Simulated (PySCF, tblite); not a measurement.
**C4H10BBrN2: geometry, infrared bands and NMR shifts**

What infrared bands and NMR shifts should C4H10BBrN2 (`C[C@@H]1CCNB(Br)N1`) show?

Computed with tblite 0.8.0 and PySCF 2.14.0, with density-fitted response routines of our own, on a single molecule in the gas phase. Atoms count from 0, in the outputs and in this text.

### Step 1. The molecule as given

18 atoms, charge 0, multiplicity 1; geometry from: force field or distance geometry start.

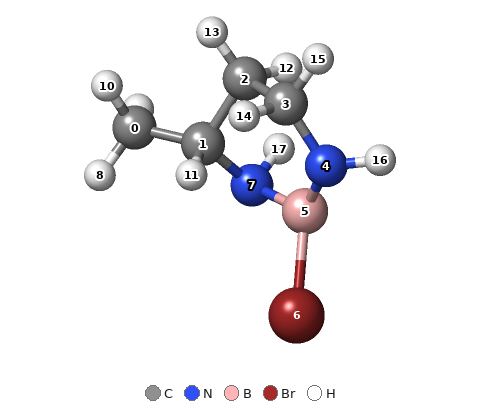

As it starts; carbon grey, nitrogen blue, boron pink, bromine red, hydrogen white, atoms numbered.

### Step 2. Optimising the geometry with GFN2-xTB

The job: settings as JSON, then the geometry in Å.

```
{"job": {"kind": "relax", "xc": "GFN2-xTB", "basis": "xTB"}, "charge": 0, "multiplicity": 1}
C      2.065400     0.742600     0.437400
C      0.634400     0.432400     0.145600
C      0.339500    -1.052800     0.002400
C     -1.112600    -1.170200     0.461200
N     -2.023500    -0.303500    -0.190200
B     -1.410000     0.892400    -0.872100
Br    -2.319900     2.656100    -0.525800
N      0.116100     1.028000    -1.064900
H      2.103700     1.761000     0.902700
H      2.749800     0.648700    -0.398200
H      2.415600     0.054600     1.240700
H      0.008400     0.821900     0.994700
H      0.300200    -1.307600    -1.079900
H      1.012400    -1.696400     0.572000
H     -1.099700    -0.876900     1.552600
H     -1.424700    -2.236300     0.403600
H     -2.764100    -0.765600    -0.738500
H      0.400200     0.377800    -1.855000
```

Launch:

```console
$ OMP_NUM_THREADS=1 python probes_run.py task.json out
```

This one command runs all jobs of the session in turn.

What it wrote:

```text
step      E/eV     max force
  0    -676.27785    3.498
  1    -676.68900    1.538
  2    -676.86544    1.014
  3    -676.97289    0.988
  4    -677.05396    1.055
  5    -677.14862    0.962
  6    -677.27086    1.285
  7    -677.38278    1.332
  8    -677.47728    0.781
  9    -677.56389    0.777
 10    -677.65675    0.949
 11    -677.74533    1.276
 12    -677.85125    0.860
 13    -677.94240    0.801
 14    -678.03329    0.798
 15    -678.09168    0.797
 16    -678.17125    0.515
 17    -678.21625    0.508
 18    -678.26693    1.038
 19    -678.26231    1.562
 20    -678.35668    0.675
 21    -678.40691    0.599
 22    -678.47970    0.412
 23    -678.50941    0.505
 24    -678.54469    0.541
 25    -678.56495    0.344
 26    -678.57574    0.294
 27    -678.59017    0.305
 28    -678.60256    0.240
 29    -678.61114    0.264
 30    -678.61639    0.232
 31    -678.62096    0.178
 32    -678.62577    0.168
 33    -678.63268    0.166
 34    -678.63981    0.240
 35    -678.64814    0.289
 36    -678.65588    0.229
 37    -678.66335    0.305
 38    -678.67061    0.307
 39    -678.67778    0.222
 40    -678.68431    0.202
 41    -678.69012    0.234
 42    -678.69573    0.253
 43    -678.70146    0.179
 44    -678.70710    0.216
 45    -678.71287    0.233
 46    -678.71878    0.291
 47    -678.72343    0.255
 48    -678.72703    0.209
 49    -678.73101    0.174
 50    -678.73487    0.235
 51    -678.73813    0.141
 52    -678.74033    0.146
 53    -678.74236    0.102
 54    -678.74454    0.128
 55    -678.74699    0.134
 56    -678.74920    0.115
 57    -678.75120    0.147
 58    -678.75325    0.102
 59    -678.75493    0.092
 60    -678.75612    0.148
 61    -678.75721    0.072
 62    -678.75802    0.053
 63    -678.75847    0.053
 64    -678.75873    0.059
 65    -678.75906    0.052
 66    -678.75936    0.043
 67    -678.75969    0.043
 68    -678.76005    0.045
 69    -678.76053    0.059
 70    -678.76112    0.056
 71    -678.76178    0.055
 72    -678.76245    0.066
 73    -678.76307    0.066
 74    -678.76356    0.047
 75    -678.76392    0.052
 76    -678.76422    0.048
 77    -678.76448    0.056
 78    -678.76467    0.048
 79    -678.76479    0.029
 80    -678.76487    0.021
 81    -678.76495    0.020
 82    -678.76502    0.023
 83    -678.76508    0.018
 84    -678.76512    0.014
 85    -678.76516    0.016
 86    -678.76519    0.013
 87    -678.76522    0.015
 88    -678.76525    0.013
 89    -678.76527    0.014
 90    -678.76530    0.015
 91    -678.76533    0.015
 92    -678.76537    0.014
 93    -678.76540    0.014
 94    -678.76543    0.018
 95    -678.76546    0.014
 96    -678.76548    0.009
```

Along the way: (not every step is listed)

| step | energy from step 0 (eV) | largest force (eV/Å) |
| --- | --- | --- |
| 0 | 0.0000 | 3.4977 |
| 1 | -0.4112 | 1.5379 |
| 2 | -0.5876 | 1.0142 |
| 3 | -0.6950 | 0.9880 |
| 4 | -0.7761 | 1.0548 |
| 5 | -0.8708 | 0.9619 |
| 6 | -0.9930 | 1.2850 |
| 7 | -1.1049 | 1.3320 |
| 8 | -1.1994 | 0.7809 |
| 16 | -1.8934 | 0.5150 |
| 24 | -2.2668 | 0.5409 |
| 32 | -2.3479 | 0.1684 |
| 40 | -2.4065 | 0.2025 |
| 48 | -2.4492 | 0.2087 |
| 56 | -2.4714 | 0.1147 |
| 64 | -2.4809 | 0.0591 |
| 72 | -2.4846 | 0.0660 |
| 80 | -2.4870 | 0.0214 |
| 88 | -2.4874 | 0.0129 |
| 91 | -2.4875 | 0.0153 |
| 92 | -2.4875 | 0.0140 |
| 93 | -2.4876 | 0.0145 |
| 94 | -2.4876 | 0.0176 |
| 95 | -2.4876 | 0.0145 |
| 96 | -2.4876 | 0.0088 |

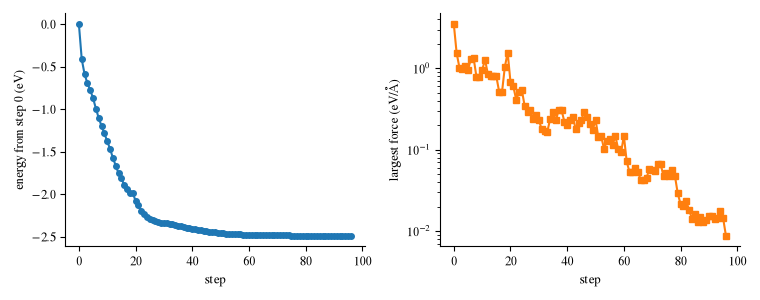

Energy and force, step by step.

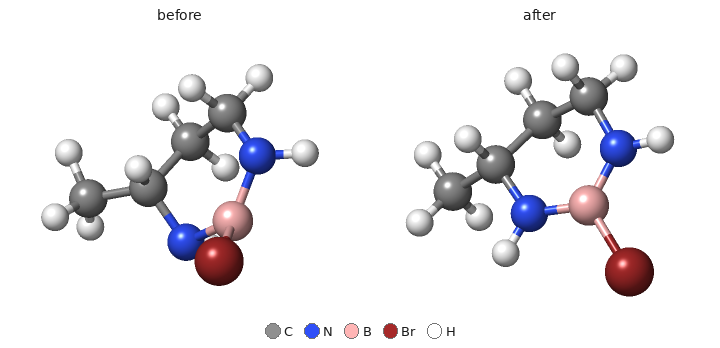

Before and after, at one scale.

Close pairs (by a distance rule), those that changed most:

| bond | before (Å) | after (Å) | change (Å) |
| --- | --- | --- | --- |
| B5–N7 | 1.544 | 1.397 | -0.148 |
| N4–B5 | 1.507 | 1.398 | -0.109 |
| B5–Br6 | 2.015 | 1.906 | -0.109 |
| N7–H17 | 1.062 | 1.008 | -0.054 |
| C0–C1 | 1.493 | 1.526 | +0.033 |
| C3–N4 | 1.416 | 1.449 | +0.033 |
| C0–H8 | 1.120 | 1.088 | -0.032 |
| C3–H14 | 1.130 | 1.100 | -0.030 |

The next job starts from the end point, and lists it.

### Step 3. Harmonic vibrations with GFN2-xTB

The job: settings as JSON, then the geometry in Å.

```
{"job": {"kind": "ir", "xc": "GFN2-xTB", "basis": "xTB"}, "charge": 0, "multiplicity": 1}
C      2.174957     0.591020     0.122648
C      0.696485     0.392852     0.446538
C      0.284516    -1.070761     0.254696
C     -1.216465    -1.261717     0.466704
N     -1.950018    -0.359979    -0.398538
B     -1.410308     0.859001    -0.819375
Br    -2.427509     2.016301    -1.940788
N     -0.124047     1.224480    -0.416137
H      2.460581     1.630253     0.272048
H      2.372781     0.321328    -0.912638
H      2.789355    -0.030644     0.768299
H      0.523545     0.676562     1.498578
H      0.533195    -1.367404    -0.766309
H      0.837421    -1.703461     0.948537
H     -1.470349    -1.071976     1.519869
H     -1.489985    -2.295939     0.235651
H     -2.887024    -0.650218    -0.625036
H      0.294110     2.106619    -0.666403
```

What it wrote:

```text
mode    cm-1     km/mol
  1      95.3      0.86
  2     120.6      1.00
  3     173.3      5.80
  4     218.2      0.17
  5     237.5      0.09
  6     272.5      0.43
  7     333.2      2.36
  8     415.7     14.01
  9     438.5     42.59
 10     453.9      8.46
 11     505.3     45.27
 12     516.1     20.52
 13     529.7     79.84
 14     742.9     22.78
 15     851.7      1.81
 16     919.2      9.36
 17     945.0      4.86
 18     975.2      4.52
 19     999.8     12.02
 20    1051.6      1.95
 21    1099.0      5.41
 22    1121.7     10.55
 23    1158.2      6.37
 24    1177.5     18.41
 25    1187.4     12.24
 26    1228.1     18.93
 27    1277.2      2.76
 28    1297.1     22.44
 29    1313.9     32.73
 30    1326.0    151.09
 31    1353.8     10.79
 32    1403.2    198.51
 33    1409.9     19.68
 34    1462.1    258.64
 35    1467.2     38.68
 36    1493.0      4.95
 37    1496.3     67.84
 38    1497.0      5.05
 39    2827.7     66.66
 40    2867.7     71.26
 41    2942.2     55.88
 42    2981.9     40.41
 43    3000.8     37.29
 44    3029.4     35.21
 45    3034.4     28.06
 46    3046.4     30.97
 47    3469.7     16.84
 48    3484.1     13.76
```

The strongest bands and the atoms that carry them (share of the mass-weighted mode):

| cm⁻¹ | km/mol | atoms |
| --- | --- | --- |
| 530 | 79.8 | H17 39 %, H16 30 % |
| 1326 | 151.1 | H14 19 %, C3 18 %, H15 18 %, H11 15 % |
| 1403 | 198.5 | N7 18 %, H17 16 %, H16 13 %, N4 12 % |
| 1462 | 258.6 | B5 30 %, N7 15 %, N4 12 %, H14 11 % |
| 1496 | 67.8 | H15 37 %, H14 36 % |
| 2828 | 66.7 | H11 93 % |
| 2868 | 71.3 | H14 88 % |
| 2942 | 55.9 | H15 90 % |

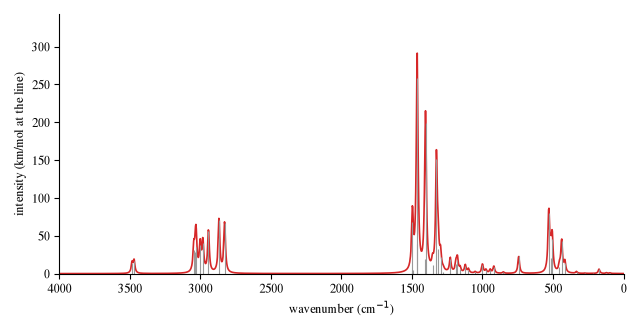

The infrared spectrum from these modes, unscaled. Lines are broadened to a width of 14 cm⁻¹ (Lorentzian).

### Step 4. Nuclear shieldings: PBE0/pcSseg-1

Settings changed since step 3:

```diff
@@ -1,2 +1,2 @@
-{"job": {"kind": "ir", "xc": "GFN2-xTB", "basis": "xTB"}, "charge": 0, "multiplicity": 1}
+{"job": {"kind": "nmr", "xc": "PBE0", "basis": "pcSseg-1"}, "charge": 0, "multiplicity": 1}
 C      2.174957     0.591020     0.122648
```

Level: GIAO PBE0/pcSseg-1 NMR shielding, non-relativistic, gas phase.

What it wrote:

```text
coarse grid: 68192 points
cycle   1  E = -2866.0730006004  dE = -1.047e-01  |g| = 8.177e-01  |ddm| = 3.846e+00
cycle   2  E = -2866.0621091880  dE =  1.089e-02  |g| = 6.356e-01  |ddm| = 8.204e-01
cycle   3  E = -2866.1251420685  dE = -6.303e-02  |g| = 1.928e-01  |ddm| = 5.825e-01
cycle   4  E = -2866.1330333797  dE = -7.891e-03  |g| = 3.608e-02  |ddm| = 1.751e-01
cycle   5  E = -2866.1332936886  dE = -2.603e-04  |g| = 9.591e-03  |ddm| = 3.411e-02
cycle   6  E = -2866.1333146048  dE = -2.092e-05  |g| = 1.272e-03  |ddm| = 7.881e-03
cycle   7  E = -2866.1333147799  dE = -1.751e-07  |g| = 8.559e-04  |ddm| = 1.464e-03
final grid: 144824 points
cycle   8  E = -2866.1334012554  dE =  1.414e-07  |g| = 1.321e-03  |ddm| = 2.446e-03
cycle   9  E = -2866.1334007201  dE =  5.353e-07  |g| = 2.083e-03  |ddm| = 2.280e-03
cycle  10  E = -2866.1334016117  dE = -8.916e-07  |g| = 7.274e-05  |ddm| = 1.414e-03
cycle  11  E = -2866.1334016128  dE = -1.124e-09  |g| = 5.839e-06  |ddm| = 6.040e-05
cycle  12  E = -2866.1334016129  dE = -3.638e-12  |g| = 3.406e-06  |ddm| = 1.095e-05
converged SCF energy = -2866.1334016129

GIAO shielding tensors (ppm)
atom      isotropic    diamagn.    paramagn.     s11        s22        s33       span
  0 C      160.262     246.551     -86.289    141.604    151.181    188.001     46.397
  1 C      136.685     243.334    -106.649    127.230    134.603    148.223     20.992
  2 C      148.165     249.623    -101.458    137.184    149.774    157.537     20.353
  3 C      141.865     243.847    -101.981    128.775    137.306    159.515     30.740
  4 N      182.403     320.642    -138.239    141.256    192.697    213.257     72.001
  5 B       76.949     193.995    -117.046     56.277     76.813     97.757     41.480
  6 Br    2618.500    3124.772    -506.272   2390.808   2536.288   2928.404    537.597
  7 N      163.231     322.027    -158.795    114.440    163.769    211.485     97.046
  8 H       30.476      29.228       1.248     26.171     28.274     36.983     10.813
  9 H       30.675      29.895       0.780     27.464     28.967     35.595      8.131
 10 H       30.493      29.105       1.388     25.797     28.079     37.603     11.806
 11 H       28.206      31.237      -3.031     23.969     26.659     33.989     10.020
 12 H       30.253      31.994      -1.741     26.592     29.472     34.696      8.105
 13 H       30.109      31.539      -1.430     25.403     28.899     36.024     10.621
 14 H       28.178      29.450      -1.272     23.076     26.513     34.944     11.869
 15 H       28.501      28.877      -0.376     23.209     27.348     34.945     11.736
 16 H       28.851      30.324      -1.474     20.158     29.896     36.498     16.340
 17 H       29.050      33.029      -3.979     20.880     31.722     34.549     13.669
```

Wall time 92 s (1 thread of Arm Neoverse N1, shared host); peak memory 0.95 GiB.

The references, computed at this level on geometries of the same kind, shield at (ppm): 1H TMS 31.72, 13C TMS 186.9, 15N NH3 267.7, 11B BF3·OEt2 100.1, 79Br HBr 2622. Their shielding less the atom's gives the shift. The references are single molecules in the gas phase, so shifts against H2O, NH3, PH3, H3PO4 or CFCl3 are not on the usual liquid scales and can be off by tens of ppm. Atoms listed in one row are averaged.

| atoms | environment | σ (ppm) | δ (ppm) | δ scaled to CDCl3 |
| --- | --- | --- | --- | --- |
| C1 | sp3 CH bonded to N | 136.7 | 50.2 | 47.1 |
| C3 | sp3 CH2 bonded to N | 141.9 | 45.1 | 42.1 |
| C2 | sp3 CH2 in a ring | 148.2 | 38.8 | 35.9 |
| C0 | methyl carbon | 160.3 | 26.7 | 24.1 |
| H14 | hydrogen on an sp3 CH2 bonded to N | 28.18 | 3.54 | 3.44 |
| H11 | hydrogen on an sp3 CH bonded to N | 28.21 | 3.51 | 3.42 |
| H15 | hydrogen on an sp3 CH2 bonded to N | 28.50 | 3.22 | 3.14 |
| H16 | hydrogen on a nitrogen bonded to C, B, in a 6-membered ring | 28.85 | 2.87 | – |
| H17 | hydrogen on a nitrogen bonded to C, B, in a 6-membered ring | 29.05 | 2.67 | – |
| H13 | hydrogen on an sp3 CH2 in a ring | 30.11 | 1.61 | 1.62 |
| H12 | hydrogen on an sp3 CH2 in a ring | 30.25 | 1.46 | 1.49 |
| H8, H9, H10 | hydrogen on a methyl carbon | 30.55 | 1.17 | 1.21 |
| N7 | nitrogen bonded to C, B, H, in a 6-membered ring | 163.2 | 104.5 | – |
| N4 | nitrogen bonded to C, B, H, in a 6-membered ring | 182.4 | 85.3 | – |
| B5 | boron bonded to Br, 2 N, in a 6-membered ring | 76.9 | 23.1 | – |
| Br6 | bromine bonded to B | 2618 | 4 | – |

The scaled column applies a straight-line fit of computed shieldings to shifts measured in CDCl3, with any fitted terms for Cl, Br or S neighbours (root-mean-square error 0.16 ppm for H, 1.9 ppm for C).

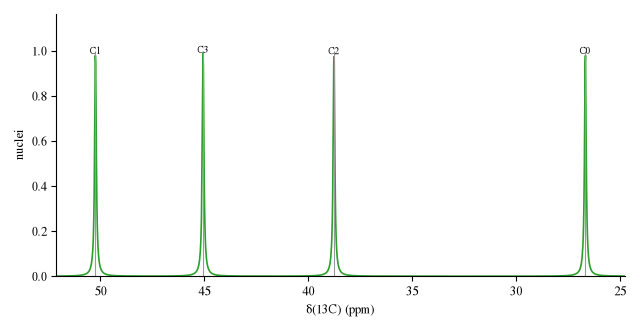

13C lines at the computed shifts, without couplings. Lines are broadened to a width of 0.09 ppm (Lorentzian).

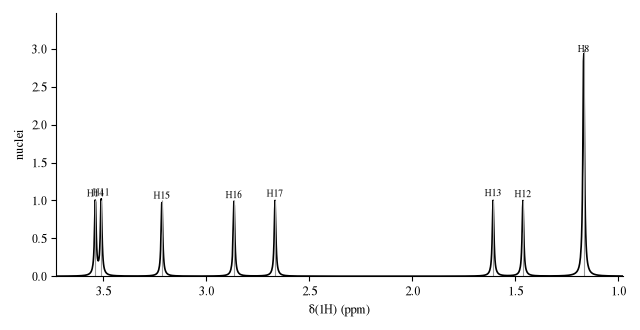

1H lines at the computed shifts, without couplings. Lines are broadened to a width of 0.01 ppm (Lorentzian).

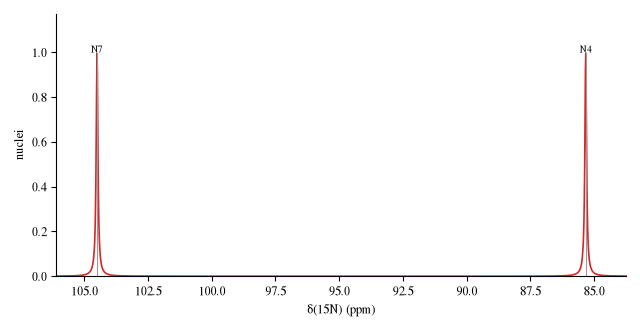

15N lines at the computed shifts, without couplings. Lines are broadened to a width of 0.08 ppm (Lorentzian).

Charges from the same density, by scheme (e):

| atoms | Mulliken | IAO | Hirshfeld | ESP fit |
| --- | --- | --- | --- | --- |
| C0 | -0.21 | -0.42 | -0.12 | -0.70 |
| C1 | -0.11 | 0.02 | 0.03 | 0.46 |
| C2 | -0.23 | -0.27 | -0.07 | -0.25 |
| C3 | 0.02 | -0.14 | -0.02 | 0.07 |
| N4 | -0.54 | -0.44 | -0.20 | -0.32 |
| B5 | 0.59 | 0.17 | 0.14 | 0.03 |
| Br6 | -0.34 | -0.10 | -0.12 | -0.16 |
| N7 | -0.50 | -0.44 | -0.20 | -0.43 |

Hirshfeld charges:

C0 -0.12; C1 0.03; C2 -0.07; C3 -0.02; N4 -0.20; B5 0.14; Br6 -0.12; N7 -0.20; H8 0.04; H9 0.04; H10 0.04; H11 0.03; H12 0.04; H13 0.05; H14 0.03; H15 0.04; H16 0.12; H17 0.12

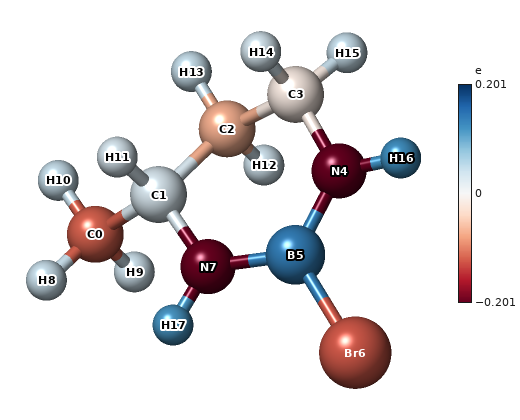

Hirshfeld charges, as colours on the atoms.

Mayer bond orders: C0–C1 1.05, C1–C2 1.01, C2–C3 1.06, C3–N4 0.96, N4–B5 1.20, B5–Br6 0.94, B5–N7 1.20, N7–C1 0.93.

Ring of atoms C1, C2, C3, N4, B5, N7: NICS(0) -2.6, NICS(1) -1.3, NICS(1)zz 2.6 ppm (means of both faces; NICS(1) differs between them: -2.4 and -0.3).

The fields below are evaluated on a grid from the run's orbitals.

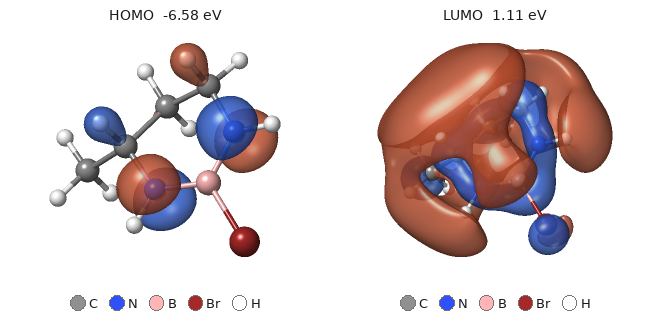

Frontier orbitals at PBE0/pcSseg-1; each surface holds 70 % of the orbital's density, blue and red mark the sign.

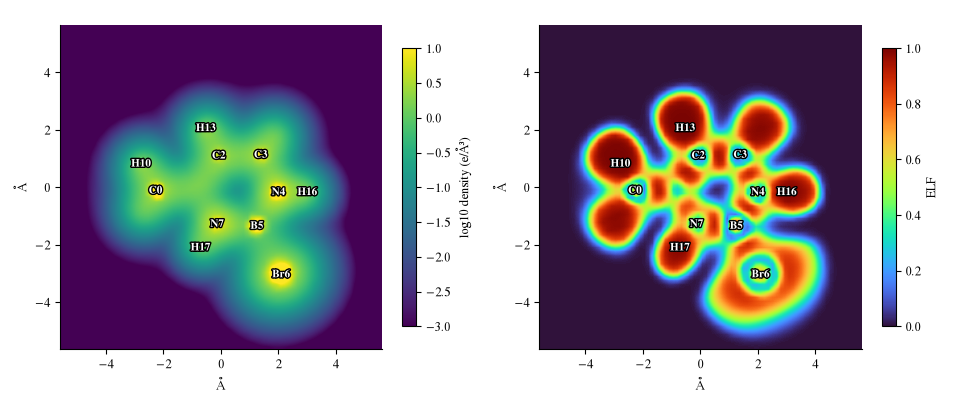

Density (left) and ELF (right) in a plane through or near 11 of the atoms.

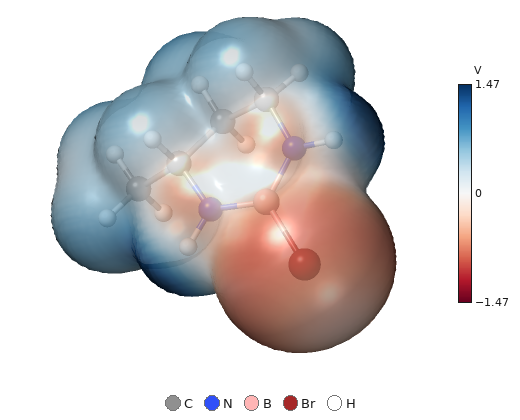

The potential that a unit positive charge feels on the 0.002 e/bohr³ surface, from -0.87 V near Br6 to 1.47 V near H16.

### Step 5. Results

| quantity | value |
| --- | --- |
| strongest single infrared mode (GFN2-xTB) | 1462 cm⁻¹, 259 km/mol |
| zero-point energy (GFN2-xTB) | 93.3 kcal/mol |
| 13C shifts against TMS (PBE0/pcSseg-1) | 50.2, 45.1, 38.8, 26.7 ppm |
| 1H shifts against TMS (PBE0/pcSseg-1, means over atoms taken as alike) | 3.54, 3.51, 3.22, 2.87, 2.67, 1.61, 1.46, 1.17 ppm |
| 15N shifts against NH3 (PBE0/pcSseg-1) | 104.5, 85.3 ppm |
| 11B shifts against BF3·OEt2 (PBE0/pcSseg-1) | 23.1 ppm |
| 79Br shifts against HBr (PBE0/pcSseg-1) | 4 ppm |
| surface potential, least and greatest | -0.87 V and 1.47 V |

The optimisation took 96 steps and gained 2.488 eV; among the close pairs (by a distance rule), B5–N7 changed most, from 1.544 to 1.397 Å. No mode is imaginary among the 48: a minimum at this level. The strongest single mode, at 1462 cm⁻¹, has its largest shares on B5, N7, N4 and H14 (the list is cut at 4 atoms). Unscaled tight-binding wavenumbers are off by several per cent, some by more. Its intensities can rank the bands wrongly. At PBE0/pcSseg-1: The widest tensor belongs to Br6: span 538 ppm, with a paramagnetic part of -506 ppm. Spin-orbit coupling is left out, which matters for shieldings and couplings at and beside the heavy atoms.
